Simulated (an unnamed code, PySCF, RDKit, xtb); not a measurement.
# Isomers of C4H7F3Ge, a sample narrowed down, part 2 of 2

A sample of isomers of C4H7F3Ge is drawn. Aim: find which of them has the lowest free energy at 298.15 K, then its properties. The sample is small against all isomers, and the most stable one of this formula need not be in it.

xtb, the unnamed code and PySCF; isolated molecules. Earlier steps stand in the parts before.

### Step 11. c052d at CCSD(T)/def2-SVP

File input.yaml:

```yaml
crystal:
  periodic: [false, false, false]
  atoms:
    - {symbol: C, position_ang: [-0.883705, 0.434639, -1.888306]}
    - {symbol: C, position_ang: [-0.133960, -0.263081, -1.018088]}
    - {symbol: C, position_ang: [0.541202, 0.305187, 0.191568]}
    - {symbol: C, position_ang: [0.131591, -0.401133, 1.468270]}
    - {symbol: F, position_ang: [-3.440985, -0.394541, -3.152159]}
    - {symbol: F, position_ang: [0.440987, -1.725827, 1.375976]}
    - {symbol: F, position_ang: [0.828483, 0.112443, 2.515719]}
    - {symbol: Ge, position_ang: [-1.708750, -0.408519, -3.410503]}
    - {symbol: H, position_ang: [-1.497683, 0.361396, -4.720962]}
    - {symbol: H, position_ang: [-1.288758, -1.882156, -3.491400]}
    - {symbol: H, position_ang: [-1.026675, 1.512217, -1.725640]}
    - {symbol: H, position_ang: [0.013342, -1.343095, -1.164931]}
    - {symbol: H, position_ang: [0.332760, 1.381083, 0.301606]}
    - {symbol: H, position_ang: [1.636983, 0.177211, 0.116941]}
    - {symbol: H, position_ang: [-0.947937, -0.318097, 1.692509]}
basis:
  gaussian:
    orbitals: def2-SVP
correlation:
  method: ccsd_t
  frozen_orbitals: {H: 0, C: 1, Ge: 9, F: 1}
```

Command:

```bash
$ dft run input.yaml --threads 4 --pin off --max-ram 7830MiB --events-out events.jsonl --progress --plain --runs-dir runs
```

Log (excerpt; [...] marks lines left out):

```text
Warning: RAYON_NUM_THREADS=4 ignored (pool sized by the plan → 4); use --threads N
Functional definition: HF
  name "HF"
[...]
1645 factors; integrals over basis functions are off by at most 1.5e-3 eV
[...]
mean field -68807.53313149 eV, -2528.6302031613 hartree, gradient 2.3e-6 eV, S^2 0.000000; 0 other end points of the search recorded, 0 dependent functions left out
16 core orbitals not correlated: weight in the atoms' cores, before any rotation towards them, 1.000 or more for the frozen orbitals, at most 0.000 for the correlated occupied ones
reference -68807.53313149 eV, -2528.6302031613 hartree; 29, 29 occupied and 120, 120 virtual orbitals, 1645 factors
second order -35.83773102 eV of doubles, -0.00000000 eV of singles
cycle   1  -36.05916951 eV  change   -2.2e-1 eV  update   1.4e-1
[...]
cycle   9  -37.16396350 eV  change   -9.6e-6 eV  update   3.1e-5
perturbative correction -0.98150745 eV, -0.0360697334 hartree
Total energy: -68845.67860244 eV, -2530.0320233626 hartree
```

Run time: 94 s. Hardware: 4 threads of Arm Neoverse V1, shared host; peak memory 2 GiB.

### Step 12. The ranking

Energies in kcal/mol from c536c; G adds the thermal terms to the CCSD(T)/def2-SVP + MP2/def2-TZVPP - MP2/def2-SVP energy. The columns left of the relaxed level are at the tight-binding geometries.

```
 label                                 SMILES     spin  r2SCAN-D4/def2-SVP  r2SCAN-D4/def2-SVP, relaxed  HF/def2-SVP  MP2/def2-SVP  CCSD(T)/def2-SVP + MP2/def2-TZVPP - MP2/def2-SVP     G  share at equilibrium     T1
 c536c             CC/C(F)=[CH]\[GeH]([F])[F]  singlet                 0.0                          0.0          0.0           0.0                                               0.0   0.0               100.0 %  0.012
 c052d                [F][GeH2]/[CH]=C/CC(F)F  singlet                33.2                         32.9         27.9          34.1                                              33.1  31.0               < 0.1 %  0.011
c536ct  [CH3][CH2][C]([F])[CH][GeH]([F])[F] ‡  triplet                93.7                         59.5         45.3          71.9                                              70.6  66.5               < 0.1 %  0.013
```

‡ marks the bonded skeleton alone, with all bonds drawn single: no Lewis structure was assigned that passes a check against the bond lengths.

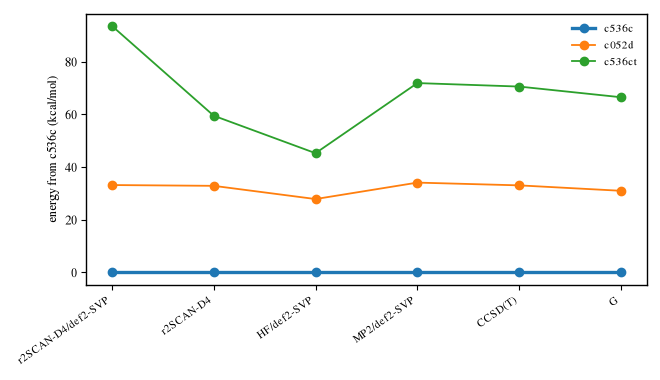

The finalists at each level, measured from c536c.

Lowest found: c536c, `CC/C(F)=[CH]\[GeH]([F])[F]`, a singlet. Bond lengths: C1–C2 1.533 Å, C2–C3 1.491 Å, C3–C4 1.344 Å, C3–F5 1.343 Å, C4–Ge8 1.900 Å, F6–Ge8 1.741 Å, F7–Ge8 1.741 Å, C1–H9 1.100 Å, C1–H10 1.101 Å, C1–H11 1.100 Å, C2–H12 1.104 Å, C2–H13 1.101 Å, C4–H14 1.095 Å, Ge8–H15 1.525 Å. Some angles: C1–C2–C3 111.9°, C2–C3–C4 128.7°, C2–C3–F5 112.1°, C4–C3–F5 119.1°, C3–C4–Ge8 120.5°, C4–Ge8–F6 110.4°, C4–Ge8–F7 108.8°, F6–Ge8–F7 101.3°, C1–C2–H12 110.2°, C1–C2–H13 111.0°.

```xyz
15

C    -0.9451    2.5398   -0.1311
C     0.4776    2.0729    0.1963
C     1.2890    1.8542   -1.0349
C     1.6219    0.6944   -1.6280
F     1.6689    3.0103   -1.6020
F     1.4096   -1.1088    0.7482
F    -0.7459   -0.9064   -0.8517
Ge    0.9927   -0.9590   -0.9351
H    -1.4941    2.7733    0.7929
H    -0.9291    3.4439   -0.7585
H    -1.4887    1.7466   -0.6655
H     0.9998    2.8354    0.8005
H     0.4610    1.1471    0.7920
H     2.2006    0.7280   -2.5568
H     1.3997   -2.2483   -1.6415
```

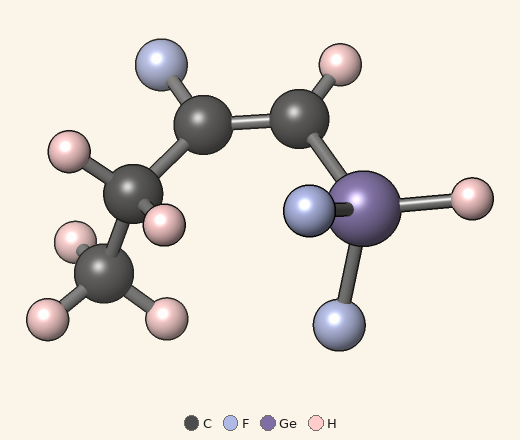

The lowest structure found, seen from a chosen angle (carbon dark grey, fluorine light blue, germanium purple, hydrogen pink).

### Step 13. Density, orbitals and dipole (PBE0/def2-SVPD)

File input.yaml:

```yaml
crystal:
  periodic: [false, false, false]
  atoms:
    - {symbol: C, position_ang: [-0.945056, 2.539830, -0.131114]}
    - {symbol: C, position_ang: [0.477608, 2.072891, 0.196314]}
    - {symbol: C, position_ang: [1.288955, 1.854170, -1.034891]}
    - {symbol: C, position_ang: [1.621880, 0.694444, -1.628019]}
    - {symbol: F, position_ang: [1.668859, 3.010279, -1.601970]}
    - {symbol: F, position_ang: [1.409581, -1.108787, 0.748250]}
    - {symbol: F, position_ang: [-0.745863, -0.906357, -0.851695]}
    - {symbol: Ge, position_ang: [0.992696, -0.959028, -0.935138]}
    - {symbol: H, position_ang: [-1.494051, 2.773275, 0.792907]}
    - {symbol: H, position_ang: [-0.929088, 3.443929, -0.758526]}
    - {symbol: H, position_ang: [-1.488721, 1.746550, -0.665467]}
    - {symbol: H, position_ang: [0.999802, 2.835381, 0.800453]}
    - {symbol: H, position_ang: [0.460978, 1.147083, 0.791994]}
    - {symbol: H, position_ang: [2.200568, 0.728035, -2.556775]}
    - {symbol: H, position_ang: [1.399718, -2.248328, -1.641503]}
basis:
  gaussian: {orbitals: def2-SVPD}
hamiltonian: {xc: pbe0}
output: {forces: true, orbitals: {seedname: orbitals}}
```

Command:

```bash
$ dft run input.yaml --threads 4 --pin off --max-ram 7830MiB --events-out events.jsonl --progress --plain --runs-dir runs
```

Log (excerpt; [...] marks lines left out):

```text
Warning: RAYON_NUM_THREADS=4 ignored (pool sized by the plan → 4); use --threads N
Functional definition: PBE0
  name "PBE0"
[...]
2123 factors; their error is unknown
[...]
mean field -68897.20017341 eV, -2531.9254061732 hartree, gradient 3.6e-5 eV, S^2 0.000000; 0 other end points of the search recorded, 0 dependent functions left out
[...]
reference -68897.20021683 eV, -2531.9254077690 hartree; 45, 45 occupied and 198, 198 virtual orbitals, 2123 factors
[...]
Atom 10 at    -1.488721     1.746550    -0.665467 Å, force     0.017008     0.085747     0.034163 eV/Å
Atom 11 at     0.999802     2.835381     0.800453 Å, force    -0.040369    -0.065946    -0.030066 eV/Å
Atom 12 at     0.460978     1.147083     0.791994 Å, force    -0.023415     0.096480    -0.059146 eV/Å
Atom 13 at     2.200568     0.728035    -2.556775 Å, force    -0.046193    -0.025525     0.082893 eV/Å
Atom 14 at     1.399718    -2.248328    -1.641503 Å, force    -0.016274    -0.020542     0.013087 eV/Å
Dipole moment:     0.176192     0.120736    -0.258606 e Å
```

Wall time 9.9 s (4 threads of Arm Neoverse V1, shared host); peak memory 1.1 GiB.

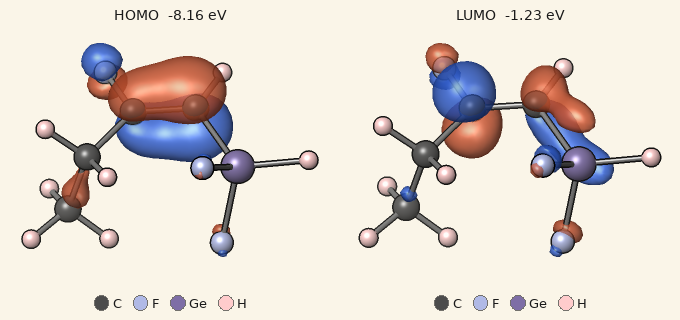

Frontier orbitals of this run, surfaces at ±0.2 Å^-3/2.

### Step 14. Electronic excitations (TD-PBE0/def2-SVPD)

An in-house driver calls PySCF's response routines at TD-PBE0/def2-SVPD; it has no typed input.

Log:

```text
coarse grid: 61344 points
cycle   1  E = -2531.7693241710  dE =  9.728e-02  |g| = 9.531e-01  |ddm| = 5.645e+00
cycle   2  E = -2531.5450097742  dE =  2.243e-01  |g| = 1.539e+00  |ddm| = 3.077e+00
cycle   3  E = -2531.9220041778  dE = -3.770e-01  |g| = 1.339e-01  |ddm| = 1.771e+00
cycle   4  E = -2531.9251601778  dE = -3.156e-03  |g| = 4.232e-02  |ddm| = 2.463e-01
cycle   5  E = -2531.9254564014  dE = -2.962e-04  |g| = 1.411e-02  |ddm| = 6.349e-02
cycle   6  E = -2531.9255044940  dE = -4.809e-05  |g| = 4.637e-03  |ddm| = 2.682e-02
cycle   7  E = -2531.9255093542  dE = -4.860e-06  |g| = 6.680e-04  |ddm| = 6.635e-03
final grid: 130288 points
cycle   8  E = -2531.9254357876  dE =  7.635e-09  |g| = 1.030e-03  |ddm| = 1.023e-02
cycle   9  E = -2531.9254354188  dE =  3.688e-07  |g| = 1.707e-03  |ddm| = 2.904e-03
cycle  10  E = -2531.9254359897  dE = -5.709e-07  |g| = 1.003e-04  |ddm| = 1.836e-03
cycle  11  E = -2531.9254359921  dE = -2.434e-09  |g| = 2.318e-05  |ddm| = 1.601e-04
cycle  12  E = -2531.9254359923  dE = -1.219e-10  |g| = 5.202e-06  |ddm| = 4.125e-05
converged SCF energy = -2531.9254359923

Static polarisability (au): isotropic 77.055, principal 62.832 72.030 96.302

Singlet excitations
state   eV       nm        f      main configurations
  1   6.3206    196.2   0.31001   H->L 0.95
  2   7.1476    173.5   0.00463   H-1->L 0.61, H->L+1 0.33
  3   7.2199    171.7   0.00426   H->L+1 0.64, H-1->L 0.33
  4   7.5422    164.4   0.00093   H-3->L 0.70, H-2->L 0.12
  5   7.5828    163.5   0.00953   H->L+3 0.86
  6   7.6830    161.4   0.00639   H-2->L 0.80, H-3->L 0.14
  7   7.7218    160.6   0.02262   H->L+2 0.86
  8   8.2684    149.9   0.08950   H->L+4 0.80

Triplet excitations (Tamm-Dancoff, eV): 4.0631 6.7920 7.0137
```

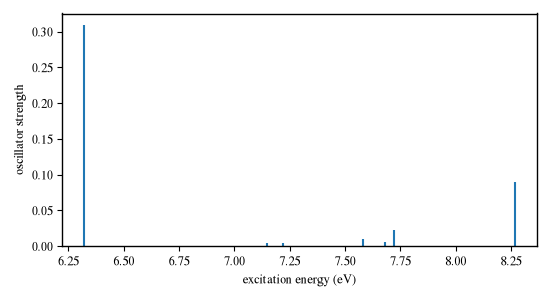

Vertical excitations as sticks.

The roots found:

```
excited state  energy (eV)  strength
            1        6.321    0.3100
            2        7.148    0.0046
            3        7.220    0.0043
            4        7.542    0.0009
            5        7.583    0.0095
            6        7.683    0.0064
            7        7.722    0.0226
            8        8.268    0.0895
```

### Step 15. NMR shieldings (GIAO PBE0/pcSseg-1)

An in-house driver calls PySCF's response routines at GIAO PBE0/pcSseg-1; it has no typed input.

Log:

```text
coarse grid: 61344 points
cycle   1  E = -2532.0423397308  dE =  9.764e-02  |g| = 1.282e+00  |ddm| = 3.602e+00
cycle   2  E = -2531.7738049821  dE =  2.685e-01  |g| = 1.858e+00  |ddm| = 1.745e+00
cycle   3  E = -2532.2327373997  dE = -4.589e-01  |g| = 2.119e-01  |ddm| = 1.155e+00
cycle   4  E = -2532.2389574034  dE = -6.220e-03  |g| = 7.271e-02  |ddm| = 1.631e-01
cycle   5  E = -2532.2396949841  dE = -7.376e-04  |g| = 1.787e-02  |ddm| = 5.139e-02
cycle   6  E = -2532.2397703639  dE = -7.538e-05  |g| = 5.563e-03  |ddm| = 1.796e-02
cycle   7  E = -2532.2397772507  dE = -6.887e-06  |g| = 6.277e-04  |ddm| = 4.499e-03
final grid: 130288 points
cycle   8  E = -2532.2397118713  dE = -3.263e-08  |g| = 7.471e-04  |ddm| = 1.724e-03
cycle   9  E = -2532.2397117704  dE =  1.009e-07  |g| = 1.092e-03  |ddm| = 1.356e-03
cycle  10  E = -2532.2397119685  dE = -1.981e-07  |g| = 8.688e-05  |ddm| = 7.849e-04
cycle  11  E = -2532.2397119702  dE = -1.674e-09  |g| = 2.592e-05  |ddm| = 8.951e-05
cycle  12  E = -2532.2397119703  dE = -1.514e-10  |g| = 5.842e-06  |ddm| = 2.139e-05
converged SCF energy = -2532.2397119703

GIAO shielding tensors (ppm)
atom      isotropic    diamagn.    paramagn.     s11        s22        s33       span
  0 C      169.105     247.625     -78.520    156.839    165.743    184.733     27.894
  1 C      152.580     252.066     -99.487    142.696    143.859    171.185     28.490
  2 C       -9.369     256.270    -265.639   -136.737     38.863     69.766    206.504
  3 C       88.079     267.039    -178.959      4.971    111.545    147.721    142.750
  4 F      215.303     474.330    -259.027     90.283    222.086    333.540    243.257
  5 F      345.646     478.073    -132.428    261.614    370.498    404.826    143.212
  6 F      337.889     479.403    -141.515    259.427    374.982    379.257    119.831
  7 Ge    1290.993    2754.487   -1463.494   1204.872   1271.225   1396.883    192.011
  8 H       30.029      29.197       0.833     26.023     26.729     37.336     11.313
  9 H       29.904      28.072       1.831     25.344     28.505     35.863     10.519
 10 H       29.751      31.028      -1.277     24.483     30.272     34.498     10.015
 11 H       29.035      29.246      -0.211     25.460     27.188     34.458      8.998
 12 H       28.363      34.542      -6.179     23.262     27.916     33.911     10.648
 13 H       26.253      28.726      -2.473     23.252     26.802     28.704      5.451
 14 H       25.483      26.645      -1.161     19.150     19.454     37.847     18.697
```

Isotropic shieldings, averaged over atoms that the bond graph makes equivalent (absolute, not shifts):

```
       atoms  shielding (ppm)
          C1            169.1
          C2            152.6
          C3             -9.4
          C4             88.1
          F5            215.3
      F6, F7            341.8
         Ge8           1291.0
H9, H10, H11            29.89
    H12, H13            28.70
         H14            26.25
         H15            25.48
```

### Step 16. The cation at the same geometry (PBE0/def2-SVPD)

File input.yaml:

```yaml
crystal:
  periodic: [false, false, false]
  atoms:
    - symbol: C
      position_ang: [-0.945056, 2.539830, -0.131114]
    - symbol: C
      position_ang: [0.477608, 2.072891, 0.196314]
    - symbol: C
      position_ang: [1.288955, 1.854170, -1.034891]
    - symbol: C
      position_ang: [1.621880, 0.694444, -1.628019]
    - symbol: F
      position_ang: [1.668859, 3.010279, -1.601970]
    - symbol: F
      position_ang: [1.409581, -1.108787, 0.748250]
    - symbol: F
      position_ang: [-0.745863, -0.906357, -0.851695]
    - symbol: Ge
      position_ang: [0.992696, -0.959028, -0.935138]
    - symbol: H
      position_ang: [-1.494051, 2.773275, 0.792907]
    - symbol: H
      position_ang: [-0.929088, 3.443929, -0.758526]
    - symbol: H
      position_ang: [-1.488721, 1.746550, -0.665467]
    - symbol: H
      position_ang: [0.999802, 2.835381, 0.800453]
    - symbol: H
      position_ang: [0.460978, 1.147083, 0.791994]
    - symbol: H
      position_ang: [2.200568, 0.728035, -2.556775]
    - symbol: H
      position_ang: [1.399718, -2.248328, -1.641503]
basis:
  gaussian:
    orbitals: def2-SVPD
magnetization:
  spin_polarized: true
  initial_magnetization: 1
total_charge: 1
hamiltonian:
  xc: pbe0
```

Command:

```bash
$ dft run input.yaml --threads 4 --pin off --max-ram 7830MiB --events-out events.jsonl --progress --plain --runs-dir runs
```

Log (excerpt; [...] marks lines left out):

```text
Warning: RAYON_NUM_THREADS=4 ignored (pool sized by the plan → 4); use --threads N
[... 2 set-up lines as earlier in the session ...]
[...]
2123 factors; their error is unknown
[...]
mean field -68887.06767258 eV, -2531.5530436357 hartree, gradient 4.4e-5 eV, S^2 0.753256; 2 other end points of the search recorded, 0 dependent functions left out
reference -68887.06771595 eV, -2531.5530452295 hartree; 45, 44 occupied and 198, 199 virtual orbitals, 2123 factors
Total energy: -68887.06771595 eV, -2531.5530452295 hartree
```

Run time: 16 s. Hardware: 4 threads of Arm Neoverse V1, shared host; peak memory 1.4 GiB.

Difference from the parent: 10.13 eV.

### Step 17. The anion at the same geometry (PBE0/def2-SVPD)

File input.yaml:

```yaml
crystal:
  periodic: [false, false, false]
  atoms:
    - {symbol: C, position_ang: [-0.945056, 2.539830, -0.131114]}
    - {symbol: C, position_ang: [0.477608, 2.072891, 0.196314]}
    - {symbol: C, position_ang: [1.288955, 1.854170, -1.034891]}
    - {symbol: C, position_ang: [1.621880, 0.694444, -1.628019]}
    - {symbol: F, position_ang: [1.668859, 3.010279, -1.601970]}
    - {symbol: F, position_ang: [1.409581, -1.108787, 0.748250]}
    - {symbol: F, position_ang: [-0.745863, -0.906357, -0.851695]}
    - {symbol: Ge, position_ang: [0.992696, -0.959028, -0.935138]}
    - {symbol: H, position_ang: [-1.494051, 2.773275, 0.792907]}
    - {symbol: H, position_ang: [-0.929088, 3.443929, -0.758526]}
    - {symbol: H, position_ang: [-1.488721, 1.746550, -0.665467]}
    - {symbol: H, position_ang: [0.999802, 2.835381, 0.800453]}
    - {symbol: H, position_ang: [0.460978, 1.147083, 0.791994]}
    - {symbol: H, position_ang: [2.200568, 0.728035, -2.556775]}
    - {symbol: H, position_ang: [1.399718, -2.248328, -1.641503]}
basis:
  gaussian:
    orbitals: def2-SVPD
hamiltonian:
  xc: {name: PBE0}
total_charge: -1
magnetization:
  spin_polarized: true
  initial_magnetization: 1
scf:
  lower_state_search: off
```

Command:

```bash
$ dft run input.yaml --threads 4 --pin off --max-ram 7830MiB --events-out events.jsonl --progress --plain --runs-dir runs
```

Log (excerpt; [...] marks lines left out):

```text
Warning: RAYON_NUM_THREADS=4 ignored (pool sized by the plan → 4); use --threads N
[... 2 set-up lines as earlier in the session ...]
[...]
2123 factors; their error is unknown
[...]
mean field -68896.77352195 eV, -2531.9097270211 hartree, gradient 4.3e-6 eV, S^2 0.759256; 0 other end points of the search recorded, 0 dependent functions left out
reference -68896.77356741 eV, -2531.9097286917 hartree; 46, 45 occupied and 197, 198 virtual orbitals, 2123 factors
Total energy: -68896.77356741 eV, -2531.9097286917 hartree
Checks for a lower state left out: stability, starts, cluster_reference, orbital_swaps, neighbouring_geometries, increment
```

Run time: 11 s. Hardware: 4 threads of Arm Neoverse V1, shared host; peak memory 1.2 GiB.

Parent less the species with the added electron: -0.43 eV. The extra electron isn't bound at this geometry, so the number measures the basis, not the molecule.

### Step 18. The triplet at the same geometry (PBE0/def2-SVPD)

input.yaml: that of step 17 with these lines changed.

```diff
@@ -21,9 +21,6 @@
     orbitals: def2-SVPD
+magnetization:
+  spin_polarized: true
+  initial_magnetization: 2
 hamiltonian:
   xc: {name: PBE0}
-total_charge: -1
-magnetization:
-  spin_polarized: true
-  initial_magnetization: 1
-scf:
-  lower_state_search: off
```

Command:

```bash
$ dft run input.yaml --threads 4 --pin off --max-ram 7830MiB --events-out events.jsonl --progress --plain --runs-dir runs
```

Log (excerpt; [...] marks lines left out):

```text
Warning: RAYON_NUM_THREADS=4 ignored (pool sized by the plan → 4); use --threads N
[... 2 set-up lines as earlier in the session ...]
[...]
2123 factors; their error is unknown
[...]
mean field -68893.18138205 eV, -2531.7777183148 hartree, gradient 2.6e-5 eV, S^2 2.007609; 0 other end points of the search recorded, 0 dependent functions left out
reference -68893.18142643 eV, -2531.7777199459 hartree; 46, 44 occupied and 197, 199 virtual orbitals, 2123 factors
Total energy: -68893.18142643 eV, -2531.7777199459 hartree
```

Wall time 14 s (4 threads of Arm Neoverse V1, shared host); peak memory 1.4 GiB.

It lies 4.02 eV above the singlet.

### Step 19. What came out

What follows sums up all 2 parts.

```
                                           quantity                                                                    value
                             lowest structure found                                      CC/C(F)=[CH]\[GeH]([F])[F], singlet
                                      next finalist              [F][GeH2]/[CH]=C/CC(F)F, singlet, 31.0 kcal/mol higher in G
          share at equilibrium, among the finalists                                                                  100.0 %
                                             funnel  30 starts, 28 minima at GFN2-xTB, 6 screening runs, 3 relaxed, 3 ranked
                     dipole moment (PBE0/def2-SVPD)                                                                   1.61 D
                       HOMO energy (PBE0/def2-SVPD)                                                                 -8.16 eV
                       LUMO energy (PBE0/def2-SVPD)                                                                 -1.23 eV
                     HOMO–LUMO gap (PBE0/def2-SVPD)                                                                  6.92 eV
              lowest excitation (TD-PBE0/def2-SVPD)                                                      6.32 eV (f = 0.310)
lowest triplet excitation, same level, Tamm-Dancoff                                                                  4.06 eV
                         vertical ionisation energy                                                                 10.13 eV
                         vertical electron affinity                       -0.43 eV (unbound: the value depends on the basis)
                      vertical triplet less singlet                                                                 +4.02 eV
```

**Reading.** The search ends on `CC/C(F)=[CH]\[GeH]([F])[F]`. Among the finalists first place is clear (31.0 kcal/mol); structures outside the list aren't covered. r2SCAN-D4/def2-SVP, r2SCAN-D4/def2-SVP, relaxed, HF/def2-SVP and MP2/def2-SVP already put its bonding pattern lowest among the structures in one piece. One minimum inside the window was never screened. Lowest found is not proven lowest: the search is finite, and each finalist counts with one conformer. Only 12 drawn patterns were tried, so whole families of isomers are missing, and the result ranks this sample alone. The lowest isomer need not be the one that is made and kept in a bottle, which depends on barriers.
